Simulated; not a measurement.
# How fast states decay through InGaAsP

Wanted: the relaxed cell of InGaAsP, its band edges and its decay constants. It is built by putting P for part of the As in the InGaAs2 structure of space group P-4m2, with the volume rescaled by atomic radii. The parent structure comes from the Materials Project.

Method: LDA DFT, plane waves, PAW files, in the first sound run; inputs show where later runs differ.

The structure was built from a prototype and need not be the compound's stable phase.

## Step 1: The structure

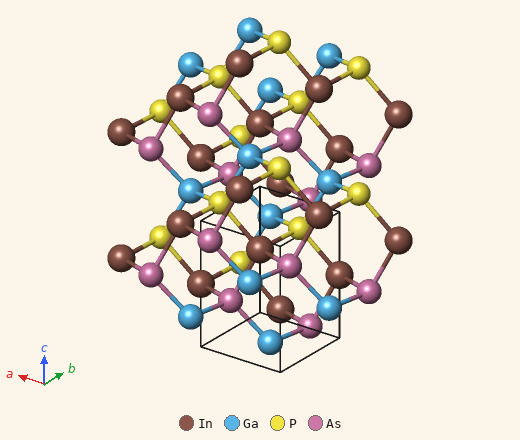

The cell as given, from a free direction (indium brown, gallium blue, phosphorus yellow, arsenic pink). 2×2×2 cells are drawn. Some periodic images of atoms are drawn too.

## Step 2: Relaxing the new crystal

The substituted atoms don't fit the parent's cell, so cell and atoms relax together. A small smearing keeps the run stable in case the gap closes on the way.

Contents of input.yaml:

```yaml
crystal:
  lattice:
    - [4.1670365517, 0.0, 0.0]
    - [0.0, 4.1670365517, 0.0]
    - [0.0, 0.0, 5.8803506694]
  atoms:
    - { symbol: In, position: [0.0, 0.0, 0.5] }
    - { symbol: Ga, position: [0.5, 0.5, 0.0] }
    - { symbol: P, position: [0.5, 0.0, 0.768475] }
    - { symbol: As, position: [0.0, 0.5, 0.231525] }
kpoints:
  mp_grid: { grid: [6, 6, 4] }
scf:
  occupations: { method: gaussian, width: 0.03 }
hamiltonian:
  xc: lda
output:
  forces: true
  stress: true
relax:
  f_tol: 0.02
  max_steps: 60
  cell: {}
```

Launch:

```bash
$ dft run input.yaml --threads 2 --pin off --max-ram 4096MiB --backend cpu --events-out ev --progress --plain --runs-dir out
```

Numbers of over 12 decimals in the logs are rounded to 6 here.

Output:

```text
Engine: dft, x86_64-unknown-linux-gnu
Pseudopotentials: kind: paw
Pseudopotential: In, paw, valence charge 13, recommended cutoff 420 eV (normal), In.paw
Pseudopotential: Ga, paw, valence charge 13, recommended cutoff 420 eV (normal), Ga.paw
Pseudopotential: P, paw, valence charge 5, recommended cutoff 420 eV (normal), P.paw
Pseudopotential: As, paw, valence charge 15, recommended cutoff 420 eV (normal), As.paw
Functional definition: SPW92
  exchange = slater_x
  correlation = pw_c
Crystal: 4 atoms, lattice volume = 102.108 Å³
Basis set: ecut = 420 eV, 1947 PW (Γ)
Bands: 28, of which v1, the nominal top of the filled ones, is band 23 counted from 1 (22 counted from 0)
Symmetry: 4 space group operations
Space group: Pmm2 (ITA 25), of the structure as read, at distance tolerance 4.7e-5 Å
k-points: 48 of 144 (time reversal used)
Non-local potential: In, projectors of the file, l = 0: 2, l = 1: 2, l = 2: 2, l = 3: 2
Non-local potential: Ga, projectors of the file, l = 0: 2, l = 1: 2, l = 2: 3, l = 3: 1
Non-local potential: P, projectors of the file, l = 0: 2, l = 1: 2, l = 2: 2
Non-local potential: As, projectors of the file, l = 0: 2, l = 1: 2, l = 2: 3, l = 3: 1
PAW form: soft (Blöchl's): semilocal exchange-correlation on the pseudo side does not see the compensation charge
PAW frozen core: In, regenerated for the run's functional, and the local potential with it (the file was generated under x = pbe(κ = 0.804, μ = 0.219515), c = pbe(β = 0.066725))
PAW frozen core: Ga, regenerated for the run's functional, and the local potential with it (the file was generated under x = pbe(κ = 0.804, μ = 0.219515), c = pbe(β = 0.066725))
PAW frozen core: P, regenerated for the run's functional, and the local potential with it (the file was generated under x = pbe(κ = 0.804, μ = 0.219515), c = pbe(β = 0.066725))
PAW frozen core: As, regenerated for the run's functional, and the local potential with it (the file was generated under x = pbe(κ = 0.804, μ = 0.219515), c = pbe(β = 0.066725))
PAW one-centre angular grid: In, 590 points (default); XC on 64 Gauss nodes
PAW one-centre angular grid: Ga, 590 points (default); XC on 64 Gauss nodes
PAW one-centre angular grid: P, 110 points (default); XC on 64 Gauss nodes
PAW one-centre angular grid: As, 590 points (default); XC on 64 Gauss nodes
Initial density: superposition of atomic densities (neutral atoms: chi_scale 0, normalization atom), corrected by the library's trained network
Initial wavefunctions: pseudopotential atomic-orbital guess
Functional: x = slater, c = lda
SCF iter   1: F=—  HF=-14664.629119 eV  |F-HF|=—  |Δ(HF+E_count)|=         —  Δρ=6.94e-3  dr2=5.13e-2  ethr=1.77e-3  ⟨swp⟩=7.1  Hψ=6422  notcnv=0
preconditioner: auto → Kerker (q_TF=auto, 2.389 Å⁻¹)  [metal: Δε(μ)=0.018 eV  Ē_g=13.635 eV  σ=0.030 eV  W_gap=0.33  n_scr=28 (ndim 8)  ℏωp=22.0 eV  f_vac=0.066  D(μ)=0.48/eV (n_scr^D=0)]
SCF iter   2: F=—  HF=-14664.615994 eV  |F-HF|=—  |Δ(HF+E_count)|=   1.31e-2  Δρ=3.72e-3  dr2=1.63e-2  ethr=1.12e-4  ⟨swp⟩=2.0  Hψ=2045  notcnv=0  defer=47
SCF iter   3: F=—  HF=-14664.611901 eV  |F-HF|=—  |Δ(HF+E_count)|=   4.09e-3  Δρ=8.15e-4  dr2=1.12e-3  ethr=3.54e-5  ⟨swp⟩=3.0  Hψ=2394  notcnv=0  defer=47
SCF iter   4: F=—  HF=-14664.611807 eV  |F-HF|=—  |Δ(HF+E_count)|=   9.40e-5  Δρ=4.49e-4  dr2=3.73e-4  ethr=2.43e-6  ⟨swp⟩=2.0  Hψ=2427  notcnv=0  defer=47
SCF iter   5: F=—  HF=-14664.611649 eV  |F-HF|=—  |Δ(HF+E_count)|=   1.58e-4  Δρ=1.88e-4  dr2=8.90e-5  ethr=8.10e-7  ⟨swp⟩=2.0  Hψ=2150  notcnv=0  defer=47
SCF iter   6: F=—  HF=-14664.611648 eV  |F-HF|=—  |Δ(HF+E_count)|=   1.07e-6  Δρ=7.70e-5  dr2=1.38e-5  ethr=1.93e-7  ⟨swp⟩=3.0  Hψ=2444  notcnv=0  defer=47
SCF iter   7: F=—  HF=-14664.611646 eV  |F-HF|=—  |Δ(HF+E_count)|=   1.19e-6  Δρ=3.00e-5  dr2=2.20e-6  ethr=3.00e-8  ⟨swp⟩=2.0  Hψ=2440  notcnv=0  defer=47
SCF iter   8: F=—  HF=-14664.611646 eV  |F-HF|=—  |Δ(HF+E_count)|=   6.69e-7  Δρ=1.23e-5  dr2=4.47e-7  ethr=4.77e-9  ⟨swp⟩=2.0  Hψ=2408  notcnv=0  defer=47
SCF iter   9: F=-14664.611646 eV  HF=-14664.611646 eV  |F-HF|=7.56e-8  |Δ(HF+E_count)|=   5.83e-8  Δρ=6.58e-6  dr2=9.12e-8  ethr=2.17e-10  ⟨swp⟩=5.0  Hψ=5086  notcnv=0
SCF 1 converged in 9 iterations: F = -14664.611646 eV  dr2 = 9.12e-8
  greatest PAW one-centre occupation: 0.999 electrons in one spin orbital (limit 2), on the As atom at site 3 (counted from 0), in its partial waves of l = 2
relax step   1: F+E_penalty+E_count = -14664.61164564 eV  Δ(F+E_penalty+E_count) = +0.000e0 eV  max|allowed force component| = 5.670e-1 eV/Å  Δτ_max = 0.0000 Å  P = -5.178 GPa  Ω = 102.108 Å³  (9 SCF iters, dr2 threshold 1.00e-7 eV, accepted)
Crystal: 4 atoms, lattice volume = 92.492 Å³
Basis set: ecut = 420 eV, 1827 PW (Γ)
Initial density: handed on by an earlier stage of this run
Initial wavefunctions: those handed on with the density
iter 1 solved again at ethr=8.64e-5 eV; its pass at ethr=3.10e-3 eV (dr2=3.97e-2 eV) is discarded
SCF iter   1: F=—  HF=-14664.789617 eV  |F-HF|=—  |Δ(HF+E_count)|=         —  Δρ=6.84e-3  dr2=3.95e-2  ethr=8.64e-5  ⟨swp⟩=2.0  Hψ=8026  notcnv=0
preconditioner: auto → Resta (q_TF=auto, 2.428 Å⁻¹)  ε∞=3.7  [insulator: Δε(μ)=0.338 eV  Ē_g=14.024 eV  σ=0.030 eV  W_gap=1.00  n_scr=20 (ndim 8)  ℏωp=23.2 eV  f_vac=0.016  D(μ)=0.00/eV (n_scr^D=0)  ε∞_Penn≈3.7]
SCF iter   2: F=—  HF=-14664.779035 eV  |F-HF|=—  |Δ(HF+E_count)|=   1.06e-2  Δρ=3.40e-3  dr2=9.99e-3  ethr=8.59e-5  ⟨swp⟩=2.2  Hψ=1823  notcnv=0
SCF iter   3: F=—  HF=-14664.776361 eV  |F-HF|=—  |Δ(HF+E_count)|=   2.67e-3  Δρ=6.41e-4  dr2=5.52e-4  ethr=2.17e-5  ⟨swp⟩=2.0  Hψ=1890  notcnv=0
SCF iter   4: F=—  HF=-14664.776318 eV  |F-HF|=—  |Δ(HF+E_count)|=   4.32e-5  Δρ=1.61e-4  dr2=2.85e-5  ethr=1.20e-6  ⟨swp⟩=2.9  Hψ=2524  notcnv=0
SCF iter   5: F=—  HF=-14664.776322 eV  |F-HF|=—  |Δ(HF+E_count)|=   4.10e-6  Δρ=7.17e-5  dr2=5.59e-6  ethr=6.20e-8  ⟨swp⟩=2.0  Hψ=2457  notcnv=0
SCF iter   6: F=—  HF=-14664.776319 eV  |F-HF|=—  |Δ(HF+E_count)|=   2.55e-6  Δρ=2.35e-5  dr2=4.54e-7  ethr=1.21e-8  ⟨swp⟩=2.1  Hψ=2502  notcnv=0
SCF iter   7: F=-14664.776319 eV  HF=-14664.776319 eV  |F-HF|=1.31e-7  |Δ(HF+E_count)|=   1.14e-7  Δρ=9.36e-6  dr2=5.57e-8  ethr=8.70e-10  ⟨swp⟩=5.0  Hψ=4777  notcnv=0
SCF 2 converged in 7 iterations: F = -14664.776319 eV  dr2 = 5.57e-8
relax step   2: F+E_penalty+E_count = -14664.77631915 eV  Δ(F+E_penalty+E_count) = -1.647e-1 eV  max|allowed force component| = 5.927e-1 eV/Å  Δτ_max = 0.0861 Å  P = +0.651 GPa  Ω = 92.492 Å³  energy of the carried Pulay correction = +1.774e-3 eV  (7 SCF iters, dr2 threshold 4.00e-7 eV, accepted)
Crystal: 4 atoms, lattice volume = 92.965 Å³
Basis set: ecut = 420 eV, 1851 PW (Γ)
iter 1 solved again at ethr=9.23e-6 eV; its pass at ethr=3.10e-3 eV (dr2=4.25e-3 eV) is discarded
SCF iter   1: F=—  HF=-14664.803066 eV  |F-HF|=—  |Δ(HF+E_count)|=         —  Δρ=2.96e-3  dr2=4.38e-3  ethr=9.23e-6  ⟨swp⟩=2.4  Hψ=7936  notcnv=0
preconditioner: auto → Resta (q_TF=auto, 2.426 Å⁻¹)  ε∞=3.7  [insulator: Δε(μ)=0.303 eV  Ē_g=13.997 eV  σ=0.030 eV  W_gap=1.00  n_scr=20 (ndim 8)  ℏωp=23.1 eV  f_vac=0.032  D(μ)=0.00/eV (n_scr^D=0)  ε∞_Penn≈3.7]
SCF iter   2: F=—  HF=-14664.801954 eV  |F-HF|=—  |Δ(HF+E_count)|=   1.11e-3  Δρ=1.47e-3  dr2=1.19e-3  ethr=9.23e-6  ⟨swp⟩=2.3  Hψ=1932  notcnv=0
SCF iter   3: F=—  HF=-14664.801645 eV  |F-HF|=—  |Δ(HF+E_count)|=   3.09e-4  Δρ=1.94e-4  dr2=3.76e-5  ethr=2.58e-6  ⟨swp⟩=2.1  Hψ=1740  notcnv=0
SCF iter   4: F=—  HF=-14664.801642 eV  |F-HF|=—  |Δ(HF+E_count)|=   2.60e-6  Δρ=4.92e-5  dr2=3.38e-6  ethr=8.17e-8  ⟨swp⟩=2.4  Hψ=2454  notcnv=0
SCF iter   5: F=—  HF=-14664.801642 eV  |F-HF|=—  |Δ(HF+E_count)|=   3.14e-7  Δρ=1.96e-5  dr2=4.55e-7  ethr=8.70e-10  ⟨swp⟩=5.5  Hψ=5165  notcnv=0
SCF iter   6: F=-14664.801642 eV  HF=-14664.801642 eV  |F-HF|=2.74e-8  |Δ(HF+E_count)|=   1.81e-7  Δρ=7.49e-6  dr2=6.10e-8  ethr=8.70e-10  ⟨swp⟩=4.9  Hψ=4958  notcnv=0
SCF 3 converged in 6 iterations: F = -14664.801642 eV  dr2 = 6.10e-8
relax step   3: F+E_penalty+E_count = -14664.80164185 eV  Δ(F+E_penalty+E_count) = -2.532e-2 eV  max|allowed force component| = 1.580e-1 eV/Å  Δτ_max = 0.0441 Å  P = +0.084 GPa  Ω = 92.965 Å³  energy of the carried Pulay correction = +1.682e-3 eV  (6 SCF iters, dr2 threshold 4.00e-7 eV, accepted)
[...]
relax step   4: F+E_penalty+E_count = -14664.80344093 eV  Δ(F+E_penalty+E_count) = -1.799e-3 eV  max|allowed force component| = 1.799e-2 eV/Å  Δτ_max = 0.0107 Å  P = -0.045 GPa  Ω = 93.142 Å³  energy of the carried Pulay correction = +1.648e-3 eV  (4 SCF iters, dr2 threshold 4.00e-7 eV, accepted)
[...]
relax step   5: F+E_penalty+E_count = -14664.80348983 eV  Δ(F+E_penalty+E_count) = -4.890e-5 eV  max|allowed force component| = 5.772e-3 eV/Å  Δτ_max = 0.0013 Å  P = +0.018 GPa  Ω = 93.065 Å³  energy of the carried Pulay correction = +1.663e-3 eV  (4 SCF iters, dr2 threshold 3.46e-8 eV, accepted)
Initial wavefunctions: pseudopotential atomic-orbital guess (no wavefunctions were taken with the density)
iter 1 solved again at ethr=2.81e-7 eV; its pass at ethr=3.10e-3 eV (dr2=1.29e-4 eV) is discarded
SCF iter   1: F=—  HF=-14664.802019 eV  |F-HF|=—  |Δ(HF+E_count)|=         —  Δρ=8.63e-5  dr2=1.42e-6  ethr=2.81e-7  ⟨swp⟩=3.6  Hψ=9876  notcnv=0
preconditioner: auto → Resta (q_TF=auto, 2.426 Å⁻¹)  ε∞=3.7  [insulator: Δε(μ)=0.302 eV  Ē_g=13.991 eV  σ=0.030 eV  W_gap=1.00  n_scr=20 (ndim 8)  ℏωp=23.1 eV  f_vac=0.031  D(μ)=0.00/eV (n_scr^D=0)  ε∞_Penn≈3.7]
SCF iter   2: F=—  HF=-14664.802019 eV  |F-HF|=—  |Δ(HF+E_count)|=   1.09e-7  Δρ=5.84e-5  dr2=1.10e-6  ethr=3.09e-9  ⟨swp⟩=2.0  Hψ=2436  notcnv=0
SCF iter   3: F=—  HF=-14664.802019 eV  |F-HF|=—  |Δ(HF+E_count)|=   1.57e-8  Δρ=1.51e-5  dr2=6.51e-8  ethr=2.40e-9  ⟨swp⟩=2.0  Hψ=1975  notcnv=0
SCF iter   4: F=—  HF=-14664.802019 eV  |F-HF|=—  |Δ(HF+E_count)|=   8.53e-8  Δρ=3.26e-6  dr2=6.99e-9  ethr=1.42e-10  ⟨swp⟩=2.0  Hψ=2217  notcnv=0
SCF iter   5: F=—  HF=-14664.802019 eV  |F-HF|=—  |Δ(HF+E_count)|=   2.88e-9  Δρ=1.08e-6  dr2=4.81e-10  ethr=1.52e-11  ⟨swp⟩=2.0  Hψ=2478  notcnv=0
SCF iter   6: F=—  HF=-14664.802019 eV  |F-HF|=—  |Δ(HF+E_count)|=  8.59e-10  Δρ=4.18e-7  dr2=8.23e-11  ethr=1.05e-12  ⟨swp⟩=2.0  Hψ=2472  notcnv=0
SCF iter   7: F=-14664.802019 eV  HF=-14664.802019 eV  |F-HF|=5.46e-12  |Δ(HF+E_count)|=  5.28e-11  Δρ=8.42e-8  dr2=3.35e-12  ethr=1.00e-12  ⟨swp⟩=5.0  Hψ=5050  notcnv=0
SCF 6 converged in 7 iterations: F = -14664.802019 eV  dr2 = 3.35e-12
relax step   6: F+E_penalty+E_count = -14664.80201867 eV  Δ(F+E_penalty+E_count) = +1.471e-3 eV  max|allowed force component| = 5.740e-3 eV/Å  Δτ_max = 0.0000 Å  P = +0.012 GPa  Ω = 93.065 Å³  stress off target by 1.61e-2 GPa  SCF on the basis re-selected at this cell (its energy is not comparable with the rows above)  (7 SCF iters)
basis re-selected at this cell: Δ(F+E_penalty+E_count) = +1.471e-3 eV, ΔP = -0.006 GPa vs the last step (what re-selecting the basis moved, of the pressure what is left beyond the Pulay correction that the steps carried, after the strain that the cell walked since its last selection, with what the two solves' SCF thresholds leave and, on support functions, any second-order correction that the steps lacked; it is no measure of the basis error at this ecutwfc). The dense FFT grid was sized anew with the basis: this SCF ran on 30×27×40 points, the steps before it on 30×30×40, so part of this shift can come from that change (see relax.cell in the input reference). [rest of the remark cut]
SCF converged after 7 iterations
Free energy (F): -14664.802019 eV
Harris-Foulkes:  -14664.802019 eV  (|F-HF|=5.46e-12)
Internal energy: -14664.802019 eV  (E = F + TS)
E sigma→0 (E₀):  -14664.802019 eV
Fermi energy:    7.916350 eV
--- Per-component energies (eV) ---
  E_band       = -372.204416
  E_kinetic    = 536.055596
  E_local      = -5583.624461  (includes V_loc(G=0)·N_el)
  E_nonlocal   = 167.245544
  E_hartree    = 2654.782364
  E_xc         = -422.965267
  E_vxc        = -300.844935  (∫ρ·V_xc dr)
  E_paw        = -8223.197619  (= ΣΔE_a)
  E_vpaw       = -500.600813  (= ΣTr[D̂ρ^β])
  E_aug_tail   = -0.000087  (compensation charges beyond the density's cutoff)
  E_ewald      = -3797.303687
  E_core_change = 4.205598  (= ΣΔE_core)
  E_smearing   = -0.000000  (= −TS)
  E_closure    = -0.000000  (closes the sum)
  Σ components = -14664.802019   (vs F -14664.802019, Δ=0.00e0)
--- Forces (eV/Å), atoms counted from 1 ---
  atom   1  In     0.00000000     0.00000000     0.00306397
  atom   2  Ga     0.00000000     0.00000000    -0.00213982
  atom   3  P      0.00000000     0.00000000     0.00481292
  atom   4  As     0.00000000     0.00000000    -0.00574111
  max |Σ_I F_I| component: 4.04e-6 eV/Å
--- Stress (GPa, compression-positive) ---
        0.006984       0.000000       0.000000
        0.000000       0.013518       0.000000
        0.000000       0.000000       0.016073
  P = ⅓ Tr σ = 0.0122 GPa (0.122 kbar)
--- Relaxed structure (5 steps of the walk, 5 accepted, 1 SCFs on fresh bases) ---
  F+E_penalty+E_count = -14664.80201867 eV   max|allowed force component| = 5.740e-3 eV/Å   (the final SCF, on the basis selected at the relaxed cell)
  cell:  # Å, volume = 93.0648 Å³
    - [4.042491, 0.0, 0.0]
    - [0.0, 4.016259, 0.0]
    - [0.0, 0.0, 5.732110]
  atoms:
    - { symbol: In, position: [0.0, 0.0, 0.508894] }
    - { symbol: Ga, position: [0.500000, 0.500000, -0.00767557] }
    - { symbol: P, position: [0.500000, 0.0, 0.769913] }
    - { symbol: As, position: [0.0, 0.500000, 0.228868] }
```

The job ended after 41 s (2 threads of Intel Xeon Platinum 8375C at 2.90GHz (Ice Lake), shared host; peak memory 0.49 GiB).

The steps of the relaxation:

```tsv
step	energy less that of the first step (eV)	largest force component (eV/Å)	pressure (GPa)	volume (Å³)
1	0.0000	0.5670	-5.18	102.11
2	-0.1647	0.5927	0.65	92.49
3	-0.1900	0.1580	0.08	92.96
4	-0.1918	0.0180	-0.04	93.14
5	-0.1918	0.0058	0.02	93.06
6*	-0.1904	0.0057	0.01	93.06
```

Relaxation steps marked * repeat the geometry before them on a plane-wave basis chosen anew for their cell, so energy and pressure can jump there.

The run keeps the 4 symmetry operations that it works with, so distortions that break them were not tested.

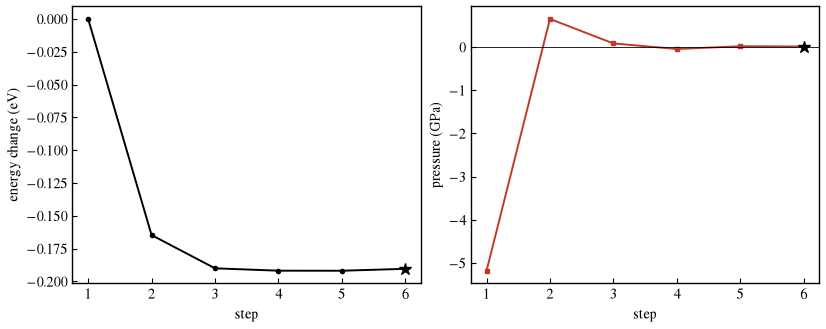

Energy and pressure along the relaxation. Stars mark steps on a basis chosen anew.

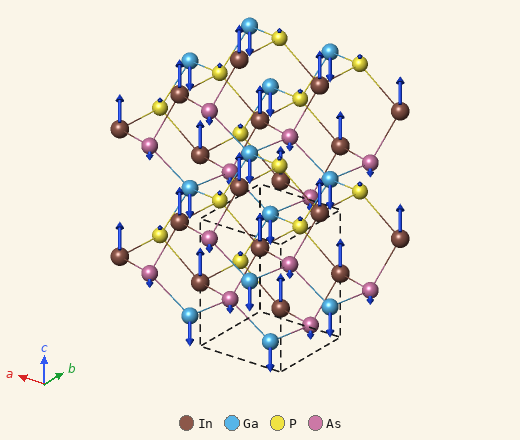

Displacements in the relaxation, exaggerated, measured against the changing cell; the longest in the cell stands for 0.05 Å. 2×2×2 cells are drawn. Some periodic images of atoms are drawn too.

```tsv
conventional cell, symmetrised	before	after	change
a (Å)	4.167	4.016	-3.6 %
b (Å)	4.167	4.042	-3.0 %
c (Å)	5.880	5.732	-2.5 %
volume (Å³/atom)	25.53	23.27	-8.9 %
```

The atoms that moved most (Å, as changes of fractional coordinates times the final cell):

```tsv
atom	dx	dy	dz	length
In1	0.000	0.000	0.051	0.051
Ga2	0.000	0.000	-0.044	0.044
As4	0.000	0.000	-0.015	0.015
P3	0.000	0.000	0.008	0.008
```

Final coordinates:

```cif
data_structure
_symmetry_space_group_name_H-M 'P 1'
_symmetry_Int_Tables_number 1
_cell_length_a 4.0425
_cell_length_b 4.0163
_cell_length_c 5.7321
_cell_angle_alpha 90.000
_cell_angle_beta 90.000
_cell_angle_gamma 90.000
_cell_volume 93.06
loop_
_atom_site_label
_atom_site_type_symbol
_atom_site_fract_x
_atom_site_fract_y
_atom_site_fract_z
_atom_site_occupancy
In1 In 0.00000 0.00000 0.50889 1
Ga2 Ga 0.50000 0.50000 0.99232 1
P3 P 0.50000 0.00000 0.76991 1
As4 As 0.00000 0.50000 0.22887 1
```

Numbers from this step:

* free energy: -14664.8020 eV
* Fermi energy: 7.916 eV
* pressure: 0.01219 GPa

The largest force component on a free atom ends at 0.0057 eV/Å.

## Step 3: Band edges

The energy window and the wavevectors of the next steps follow from the band edges, so these are searched first, off the mesh as well.

Contents of input.yaml:

```yaml
crystal:
  lattice:
    - [4.0424905826, 0.0, 0.0]
    - [0.0, 4.0162587022, 0.0]
    - [0.0, 0.0, 5.7321104295]
  atoms:
    - { symbol: In, position: [0.0, 0.0, 0.5088941575] }
    - { symbol: Ga, position: [0.5, 0.5, -0.007675566] }
    - { symbol: P, position: [0.5, 0.0, 0.7699133731] }
    - { symbol: As, position: [0.0, 0.5, 0.2288680353] }
kpoints:
  mp_grid: { grid: [6, 6, 4] }
  band_path: { path: [VBM, CBM], npoints: 30 }
scf:
  occupations: { method: fixed }
hamiltonian:
  xc: lda
output:
  eigenvalues: true
  write_potential: true
  write_density: true
  volumetric_format: npy
```

Output:

```text
[...]
Crystal: 4 atoms, lattice volume = 93.065 Å³
Basis set: ecut = 420 eV, 1851 PW (Γ)
Bands: 28, of which v1, the nominal top of the filled ones, is band 23 counted from 1 (22 counted from 0)
Symmetry: 4 space group operations
[...]
k-points: 48 of 144 (time reversal used)
[...]
SCF iter   1: F=—  HF=-14664.816815 eV  |F-HF|=—  |Δ(HF+E_count)|=         —  Δρ=6.82e-3  dr2=3.94e-2  ethr=1.77e-3  ⟨swp⟩=5.4  Hψ=5254  notcnv=0  defer=129
[...]
SCF iter   7: F=-14664.802019 eV  HF=-14664.802019 eV  |F-HF|=3.82e-8  |Δ(HF+E_count)|=   1.10e-7  Δρ=6.19e-6  dr2=4.51e-8  ethr=2.17e-10  ⟨swp⟩=10.7  Hψ=6635  notcnv=0
SCF 1 converged in 7 iterations: F = -14664.802019 eV  dr2 = 4.51e-8
[...]
NSCF: frozen V_eff on 64 k-points
[...]
SCF converged after 7 iterations
Free energy (F): -14664.802019 eV
[...]
Internal energy: -14664.802019 eV  (E = F + TS)
E sigma→0 (E₀):  -14664.802019 eV
Fermi energy:    7.765185 eV
[...]
--- Band table (eV; the first three rows and the last of 48) ---
  k-point 0: bands = [... 19 lower, 4.9695, 7.4668, 7.6263, 7.7652, 8.0675, 9.1592, 9.4498, 11.4710, ... 1 higher]
  k-point 1: bands = [... 19 lower, 5.2164, 5.7510, 7.0213, 7.1998, 9.1153, 9.4292, 10.2143, 11.0093, ... 1 higher]
  k-point 2: bands = [... 19 lower, 5.4832, 5.7285, 6.2322, 6.5900, 9.3944, 9.7155, 10.6404, 11.2103, ... 1 higher]
  k-point 47: bands = [... 19 lower, 4.1782, 4.3087, 4.3398, 4.3545, 12.0122, 12.0528, 12.0622, 12.1514, ... 1 higher]
```

It took 23 s on 2 threads; peak memory 0.45 GiB.

In the SCF lines HF is the Harris–Foulkes energy and dr2 the Hartree energy of the density residual, in eV; the loop may stop once dr2 is under the threshold and the program's other checks hold. Hψ counts applications of the Hamiltonian.

This step gave:

```
Fermi energy        : 7.765 eV
gap on the k-mesh   : 0.3023 eV
gap on path         : 0.3023 eV, by band count; negative where bands overlap
direct gap on path  : 0.3023 eV
edge places on path : 0, 0 1/A along the path
```

Levels at VBM (eV): -6.63, -2.83, -2.80, -0.30, -0.14, 0.00, 0.30, 1.39, 1.68, 3.71, 3.72.

The searched edges give 0.302 eV, as on the mesh.

(Continued in part 2 of 3.)

[Logs are printed without paths, hosts, clocks, repeated set-up lines and the standing remarks that a program may print on its own settings, such as how far it seeks lower states.]

[Hosts, paths, dates, database ids (printed as entryN), source tags and the programs' standing remarks are cut or masked in the printed files.]
